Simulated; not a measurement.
**Te2Pd monolayer (2H) under uniaxial strain along the armchair direction, normal to a, with the width clamped**

Wanted: the shifts of the zone-centre modes of Te2Pd monolayer (2H) with strain.

Program: an electronic-structure code. Level of theory: DFT LDA, scalar-relativistic, plane waves, PAW; PAW set soft_1. Results are calculated unless marked as measured.

### 1. Set-up

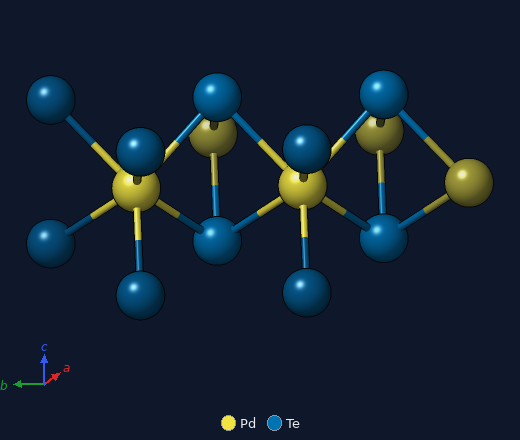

The starting structure, seen from a free direction (palladium yellow, tellurium blue). 1×2×1 cells are drawn. Some periodic images of atoms are drawn too.

The cell holds 3 atoms: 1 Pd and 2 Te. Cell: a = 3.880 Å, b = 3.880 Å, c = 31.000 Å, α = 90.0°, β = 90.0°, γ = 120.0°. Vacuum lies along c. The height across the vacuum is the one that the program set for its solve, not the one typed.

### 2. A rough relaxation first

The start is far from rest, so a relaxation with loose tolerances brings it close first. The program lengthens the typed cell of 20.0 Å along the normal to 31.0 Å, as its cut-off of the electrostatics needs, and moves no atom.

input.yaml reads:

```yaml
crystal:
  lattice:
    - [3.88, 0.0, 0.0]
    - [-1.94, 3.36018, 0.0]
    - [0.0, 0.0, 20.0]
  atoms:
    - { symbol: Pd, position: [0.333333, 0.666667, 0.5] }
    - { symbol: Te, position: [0.666667, 0.333333, 0.59] }
    - { symbol: Te, position: [0.666667, 0.333333, 0.41] }
  periodic: [true, true, false]
kpoints:
  mp_grid: { grid: [6, 6, 1] }
hamiltonian:
  xc: lda
  pseudopotentials: { kind: paw, paw: { folder: soft_1 }, xc_functional: pbe }
scf:
  occupations: { method: gaussian, width: 0.1 }
output:
  forces: true
  stress: true
  eigenvalues: true
relax:
  adjacent_minimum: "off"
  f_tol: 0.05
  max_steps: 80
  cell: { stress_2d_tol: 0.02 }
```

On the command line:

```
dft run input.yaml --threads 4 --pin off --max-ram 16384MiB --backend cpu --events-out ev --progress --plain --runs-dir out
```

Numbers of over 12 decimals in the logs are rounded to 6 here.

What it wrote:

```text
[...]
F+E_penalty+E_count = -20499.28099988 eV   max|allowed force component| = 5.862e-4 eV/Å   (the final SCF, on the basis selected at the relaxed cell)
  cell:  # Å, volume = 376.5165 Å³
    - [3.744949, 0, 0]
    - [-1.872474, 3.243221, 0]
    - [0, 0, 31.0]
  atoms:
    - { symbol: Pd, position: [0.333333, 0.666667, 0.322581] }
    - { symbol: Te, position: [0.666667, 0.333333, 0.372811] }
    - { symbol: Te, position: [0.666667, 0.333333, 0.272350] }
[key lines of the parts left out:]
SCF converged after 7 iterations
Free energy (F): -20499.281000 eV
Fermi energy:    -4.551979 eV
P = ½ c Tr σ = 0.0011 N/m
```

Elapsed: 25 s, on 4 threads of Arm Neoverse V1, shared host; peak memory 0.66 GiB.

Step by step:

```tsv
step	energy less that of the first step (eV)	largest force component (eV/Å)	volume (Å³)
1	0.0000	2.0478	404.16
2	-0.7100	0.9414	395.58
3	-0.7465	0.9775	385.23
4	-0.8290	0.0397	383.34
5	-0.8308	0.0127	380.56
6	-0.8319	0.0038	376.27
7	-0.8318	0.0003	376.52
8*	-0.8303	0.0006	376.52
```

Relaxation steps marked * repeat the geometry before them on a plane-wave basis chosen anew for their cell, so energy and pressure can jump there.

Forces are held to the 12 operations that the run works with; a distortion that breaks them can't arise in this run.

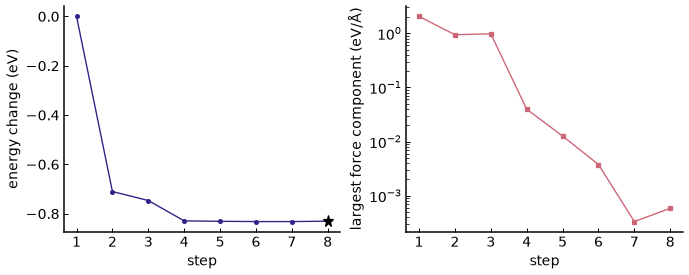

Energy and largest force along the relaxation. Stars mark steps on a basis chosen anew.

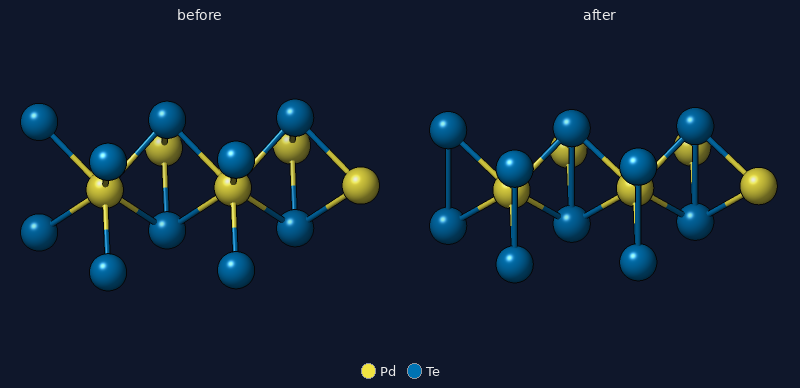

The structure before and after the relaxation, drawn at the same scale.

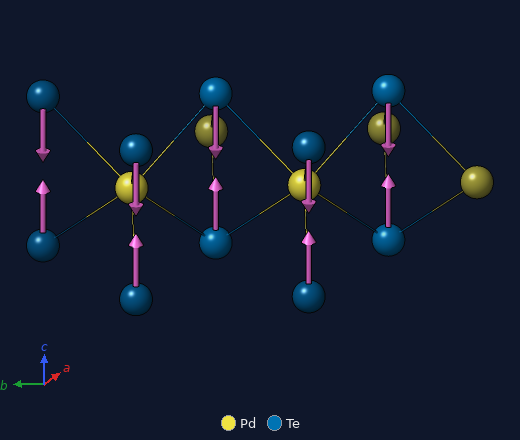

Displacements in the relaxation, exaggerated, measured against the changing cell; the longest in the cell stands for 0.24 Å. 1×2×1 cells are drawn. Some periodic images of atoms are drawn too.

```tsv
cell as run	before	after	change
a (Å)	3.880	3.745	-3.5 %
b (Å)	3.880	3.745	-3.5 %
```

The atoms that moved most (Å, along periodic axes as changes of fractional coordinates times the final cell, across vacuum about the mean position):

```tsv
atom	dx	dy	dz	length
Te2	0.000	0.000	-0.243	0.243
Te3	0.000	0.000	0.243	0.243
```

Final coordinates:

```cif
data_structure
_symmetry_space_group_name_H-M 'P 1'
_symmetry_Int_Tables_number 1
_cell_length_a 3.7449
_cell_length_b 3.7449
_cell_length_c 31.0000
_cell_angle_alpha 90.000
_cell_angle_beta 90.000
_cell_angle_gamma 120.000
_cell_volume 376.52
loop_
_atom_site_label
_atom_site_type_symbol
_atom_site_fract_x
_atom_site_fract_y
_atom_site_fract_z
_atom_site_occupancy
Pd1 Pd 0.33333 0.66667 0.32258 1
Te2 Te 0.66667 0.33333 0.37281 1
Te3 Te 0.66667 0.33333 0.27235 1
```

This step gave:

| Quantity | Value |
| --- | --- |
| gap on the k-mesh | 0 eV |
| area per atom | 4.049 Å² |

The relaxation ends with a largest force component of 5.9e-4 eV/Å.

### 3. Relaxation

Harmonic phonons are second derivatives at a point where the forces vanish, and they are wanted at zero stress, so atoms and cell are relaxed first.

input.yaml reads:

```yaml
crystal:
  lattice:
    - [3.7449485536, 0.0, 0.0]
    - [-1.8724742768, 3.2432205833, 0.0]
    - [0.0, 0.0, 31.0]
  atoms:
    - { symbol: Pd, position: [0.3333333333, 0.6666666667, 0.3225806452] }
    - { symbol: Te, position: [0.6666666667, 0.3333333333, 0.3728108061] }
    - { symbol: Te, position: [0.6666666667, 0.3333333333, 0.2723504842] }
  periodic: [true, true, false]
kpoints:
  mp_grid: { grid: [15, 15, 1] }
hamiltonian:
  xc: lda
  pseudopotentials: { kind: paw, paw: { folder: soft_1 }, xc_functional: pbe }
scf:
  occupations: { method: gaussian, width: 0.1 }
output:
  forces: true
  stress: true
  eigenvalues: true
  write_density: true
  write_potential: true
  elf: true
  volumetric_format: npy
relax:
  adjacent_minimum: "off"
  f_tol: 0.005
  max_steps: 80
  cell: { stress_2d_tol: 0.02 }
```

What it wrote:

```text
[...]
Crystal: 3 atoms, lattice volume = 376.517 Å³
Basis set: ecut = 420 eV, 7387 PW (Γ)
Bands: 30, of which v1, the nominal top of the filled ones, is band 25 counted from 1 (24 counted from 0)
Symmetry: 12 space group operations
[...]
k-points: 27 of 225 (time reversal used)
[...]
SCF iter   1: F=—  HF=-20502.278218 eV  |F-HF|=—  |Δ(HF+E_count)|=         —  Δρ=6.17e-2  dr2=2.22e1  ethr=3.10e-3  ⟨swp⟩=17.2  Hψ=6206  notcnv=0
[...]
SCF iter  11: F=-20499.280543 eV  HF=-20499.280543 eV  |F-HF|=2.26e-10  |Δ(HF+E_count)|=  1.53e-10  Δρ=3.53e-7  dr2=4.50e-10  ethr=1.89e-11  ⟨swp⟩=10.5  Hψ=6317  notcnv=0
SCF 1 converged in 11 iterations: F = -20499.280543 eV  dr2 = 4.50e-10
[...]
relax step   1: F+E_penalty+E_count = -20499.28054303 eV  Δ(F+E_penalty+E_count) = +0.000e0 eV  max|allowed force component| = 2.029e-2 eV/Å  Δτ_max = 0.0000 Å  P = -0.030 N/m  Ω = 376.517 Å³  fix = [c, alpha, beta]  reactions: c +0.000 N/m  (11 SCF iters, dr2 threshold 1.00e-7 eV, accepted)
Crystal: 3 atoms, lattice volume = 376.732 Å³
Basis set: ecut = 420 eV, 7399 PW (Γ)
[...]
SCF iter   6: F=-20499.280460 eV  HF=-20499.280460 eV  |F-HF|=3.68e-9  |Δ(HF+E_count)|=   3.76e-7  Δρ=4.96e-7  dr2=2.62e-9  ethr=5.15e-11  ⟨swp⟩=20.1  Hψ=8125  notcnv=0
SCF 2 converged in 6 iterations: F = -20499.280460 eV  dr2 = 2.62e-9
[...]
relax step   2: F+E_penalty+E_count = -20499.28045954 eV  Δ(F+E_penalty+E_count) = +8.349e-5 eV  max|allowed force component| = 3.550e-2 eV/Å  Δτ_max = 0.0061 Å  P = +0.131 N/m  Ω = 376.732 Å³  energy of the carried Pulay correction = -1.328e-5 eV  fix = [c, alpha, beta]  (6 SCF iters, dr2 threshold 2.57e-8 eV, rejected (line search))
Crystal: 3 atoms, lattice volume = 376.821 Å³
[...]
SCF iter   8: F=-20499.280580 eV  HF=-20499.280580 eV  |F-HF|=9.09e-11  |Δ(HF+E_count)|=  4.73e-11  Δρ=1.34e-8  dr2=1.06e-12  ethr=1.00e-12  ⟨swp⟩=12.5  Hψ=5981  notcnv=0
SCF 3 converged in 8 iterations: F = -20499.280580 eV  dr2 = 1.06e-12
relax step   3: F+E_penalty+E_count = -20499.28057984 eV  Δ(F+E_penalty+E_count) = -3.681e-5 eV  max|allowed force component| = 6.229e-4 eV/Å  Δτ_max = 0.0030 Å  P = +0.019 N/m  Ω = 376.821 Å³  energy of the carried Pulay correction = -1.881e-5 eV  fix = [c, alpha, beta]  reactions: c +0.000 N/m  (8 SCF iters, accepted)
[...]
SCF iter   7: F=-20499.280593 eV  HF=-20499.280593 eV  |F-HF|=4.38e-9  |Δ(HF+E_count)|=   6.64e-9  Δρ=1.80e-8  dr2=1.03e-12  ethr=1.00e-12  ⟨swp⟩=16.1  Hψ=6880  notcnv=0
SCF 4 converged in 7 iterations: F = -20499.280593 eV  dr2 = 1.03e-12
relax step   4: F+E_penalty+E_count = -20499.28059342 eV  Δ(F+E_penalty+E_count) = -1.359e-5 eV  max|allowed force component| = 6.205e-4 eV/Å  Δτ_max = 0.0000 Å  P = +0.019 N/m  Ω = 376.821 Å³  fix = [c, alpha, beta]  reactions: c +0.000 N/m  stress off target by 1.94e-2 N/m on what of the cell is left free  SCF on the basis re-selected at this cell (its energy is not comparable with the rows above)  (7 SCF iters)
basis re-selected at this cell: Δ(F+E_penalty+E_count) = -1.359e-5 eV, ΔP = +0.000 N/m vs the last step (what re-selecting the basis moved, of the pressure what is left beyond the Pulay correction that the steps carried, after the strain that the cell walked since its last selection, with what the two solves' SCF thresholds leave and, on support functions, any second-order correction that the steps lacked; it is no m [...]
WARN: The output density's exchange-correlation potential varies sharply where the density is thin. Do not read a vacuum level from v_tot or v_xc, or from such a field of the output density. On a cell that repeats whose density bears no net charge and no dipole along the vacuum's axis use v_es (v_loc + v_h of the components); under efield.dipole_correction with no amplitude use v_es + v_field, which holds any externa [...]
SCF converged after 7 iterations
Free energy (F): -20499.280593 eV
[...]
Internal energy: -20499.263790 eV  (E = F + TS)
E sigma→0 (E₀):  -20499.272192 eV
Entropy (-TS):   -0.016803 eV (-5.601 meV/atom)
Fermi energy:    -4.525222 eV
[...]
--- Forces (eV/Å), atoms counted from 1 ---
  atom   1  Pd     0.00000000     0.00000000     0.00000000
  atom   2  Te     0.00000000     0.00000000     0.00062051
  atom   3  Te     0.00000000     0.00000000    -0.00062051
  max |Σ_I F_I| component: 3.70e-17 eV/Å
--- 2D stress c σ (N/m, compression-positive) ---
        0.019427       0.000000       0.000000
       -0.000000       0.019427       0.000000
        0.000000       0.000000       0.000000
  P = ½ c Tr σ = 0.0194 N/m
--- Band table (eV; the first three rows and the last of 27) ---
  k-point 0: bands = [... 21 lower, -7.1728, -5.8404, -3.3162, -3.3162, -3.1580, -3.1580, -0.9750 (-0.9753°), -0.3751, ... 1 higher]
  k-point 1: bands = [... 21 lower, -7.1938, -5.7680, -3.6940, -3.4559, -3.4536, -3.1586, -0.8305 (-0.8309°), -0.3068, ... 1 higher]
  k-point 2: bands = [... 21 lower, -7.2685, -5.5983, -4.4593, -4.1038, -3.8117, -3.1609, -0.5988 (-0.5994°), -0.1175, ... 1 higher]
  k-point 26: bands = [... 21 lower, -7.8570, -7.7745, -7.5900, -5.8543, -4.9073, -3.0298, -0.5806, -0.3373, ... 1 higher]
  ° read free of the cell's end (the report's vacuum.weakly_bound_levels)
--- Relaxed structure (3 steps of the walk, 2 accepted, 1 SCFs on fresh bases) ---
[...]
cell:  # Å, volume = 376.8211 Å³
    - [3.746463, 0.0, 0.0]
    - [-1.873231, 3.244532, 0.0]
    - [0.0, 0.0, 31.0]
  atoms:
    - { symbol: Pd, position: [0.333333, 0.666667, 0.322581] }
    - { symbol: Te, position: [0.666667, 0.333333, 0.372714] }
    - { symbol: Te, position: [0.666667, 0.333333, 0.272447] }
```

The job ended after 50 s (4 threads; peak memory 0.76 GiB; 3.2 min of CPU time).

Little changed from the start: no atom moved by 0.005 Å and no cell edge by 0.1 %.

This step gave:

```yaml
area_per_atom: 4.052 Å²
```

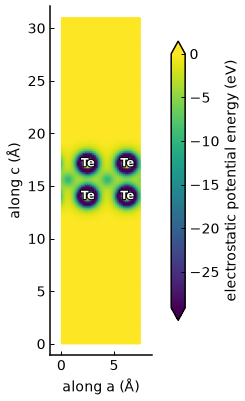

Electrostatic potential energy in the ac plane at fractional y = 0.333, with atoms of Te within 0.2 Å of it. With pseudopotentials it is smooth inside the atoms' cores, unlike the true potential.

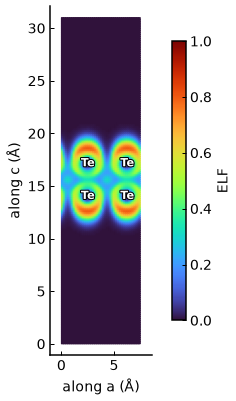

ELF in the ac plane at fractional y = 0.333, with atoms of Te within 0.2 Å of it. It is the smooth field of the valence electrons, not physical close to the nuclei.

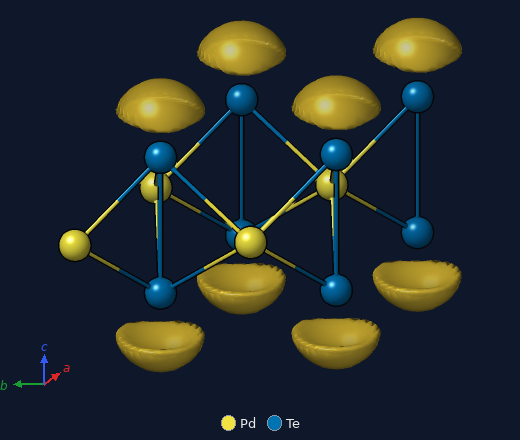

Surface of ELF = 0.72. 2×2×1 cells are drawn.

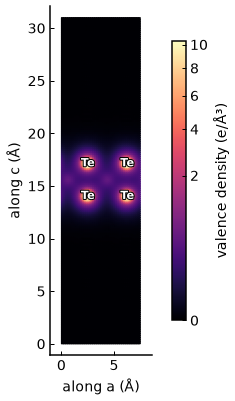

Valence density in the ac plane at fractional y = 0.333, with atoms of Te within 0.2 Å of it. It is the smooth field of the valence electrons, not physical close to the nuclei. The colour scale is stretched toward low values.

### 4. Tight relaxation

Phonons need small forces and stress, so the relaxation is finished with tight tolerances on 15×15×1 k points.

input.yaml, the sections that differ from step 3:

```yaml
crystal:
  lattice:
    - [3.7464627595, 0.0, 0.0]
    - [-1.8732313797, 3.244531924, 0.0]
    - [0.0, 0.0, 31.0]
  atoms:
    - { symbol: Pd, position: [0.3333333333, 0.6666666667, 0.3225806452] }
    - { symbol: Te, position: [0.6666666667, 0.3333333333, 0.3727144473] }
    - { symbol: Te, position: [0.6666666667, 0.3333333333, 0.272446843] }
  periodic: [true, true, false]
scf:
  occupations: { method: methfessel_paxton, width: 0.2 }
relax:
  adjacent_minimum: "off"
  f_tol: 0.001
  max_steps: 60
  cell: { stress_2d_tol: 0.002 }
# kpoints, hamiltonian, output: as in step 3
```

What it wrote:

```text
[...]
Crystal: 3 atoms, lattice volume = 376.821 Å³
Basis set: ecut = 420 eV, 7399 PW (Γ)
Bands: 30, of which v1, the nominal top of the filled ones, is band 25 counted from 1 (24 counted from 0)
Symmetry: 12 space group operations
[...]
k-points: 27 of 225 (time reversal used)
[...]
° read free of the cell's end (the report's vacuum.weakly_bound_levels)
--- Relaxed structure (5 steps of the walk, 5 accepted, 1 SCFs on fresh bases) ---
[...]
cell:  # Å, volume = 377.6093 Å³
    - [3.750379, -2.8897676606336305e-11, 0]
    - [-1.875190, 3.247924, 0]
    - [0, 0, 31.0]
  atoms:
    - { symbol: Pd, position: [0.333333, 0.666667, 0.322581] }
    - { symbol: Te, position: [0.666667, 0.333333, 0.372608] }
    - { symbol: Te, position: [0.666667, 0.333333, 0.272553] }
[key lines of the parts left out:]
SCF converged after 8 iterations
Free energy (F): -20499.276199 eV
Fermi energy:    -4.515432 eV
P = ½ c Tr σ = 0.0009 N/m
```

Wall time 68 s (4 threads); peak memory 0.77 GiB; 4.4 min of CPU time.

Step by step:

```tsv
step	energy less that of the first step (eV)	largest force component (eV/Å)	volume (Å³)
1	0.0000	0.0098	376.82
2	0.0000	0.0165	377.20
3	0.0000	0.0027	377.31
4	0.0000	0.0005	377.51
5	0.0000	0.0000	377.61
6*	0.0000	0.0000	377.61
```

Relaxation steps marked * repeat the geometry before them on a plane-wave basis chosen anew for their cell, so energy and pressure can jump there.

Forces are held to the 12 operations that the run works with; a distortion that breaks them can't arise in this run.

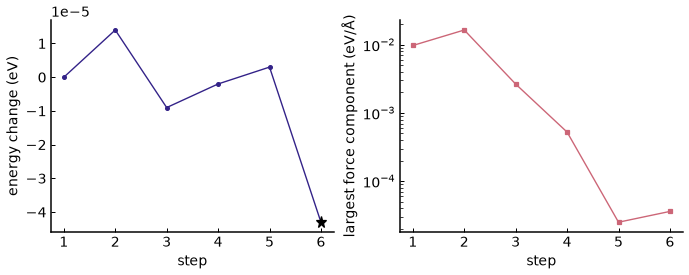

Energy and largest force along the relaxation. Stars mark steps on a basis chosen anew.

```tsv
cell as run	before	after	change
a (Å)	3.746	3.750	+0.1 %
b (Å)	3.746	3.750	+0.1 %
```

The relaxed structure:

```xyz
3
Lattice="3.7504 0.0000 0.0000 -1.8752 3.2479 0.0000 0.0000 0.0000 31.0000" Properties=species:S:1:pos:R:3
Pd    0.0000    2.1653   10.0000
Te    1.8752    1.0826   11.5509
Te    1.8752    1.0826    8.4491
```

Numbers from this step:

```yaml
area_per_atom: 4.06 Å²
```

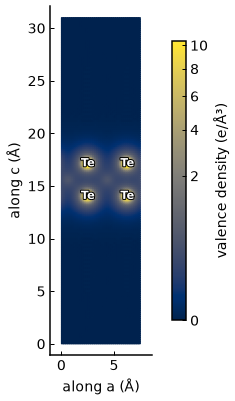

Valence density in the ac plane at fractional y = 0.333, with atoms of Te within 0.2 Å of it. It is the smooth field of the valence electrons, not physical close to the nuclei. The colour scale is stretched toward low values.

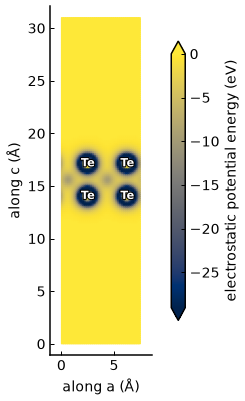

Electrostatic potential energy in the ac plane at fractional y = 0.333, with atoms of Te within 0.2 Å of it. With pseudopotentials it is smooth inside the atoms' cores, unlike the true potential.

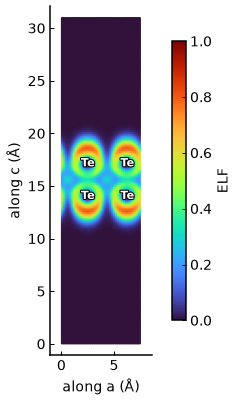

ELF in the ac plane at fractional y = 0.333, with atoms of Te within 0.2 Å of it. It is the smooth field of the valence electrons, not physical close to the nuclei.

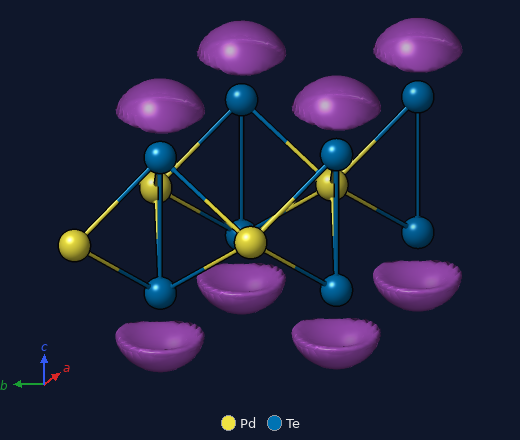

Surface of ELF = 0.72. 2×2×1 cells are drawn.

The largest force component left is 0.036 meV/Å, within the tolerances set.

[end of part 1 of 2]

[Logs are printed without paths, hosts, clocks, repeated set-up lines and the standing remarks that a program may print on its own settings, such as how far it seeks lower states.]

[Hosts, paths, dates, database ids (printed as entryN), source tags and the programs' standing remarks are cut or masked in the printed files.]
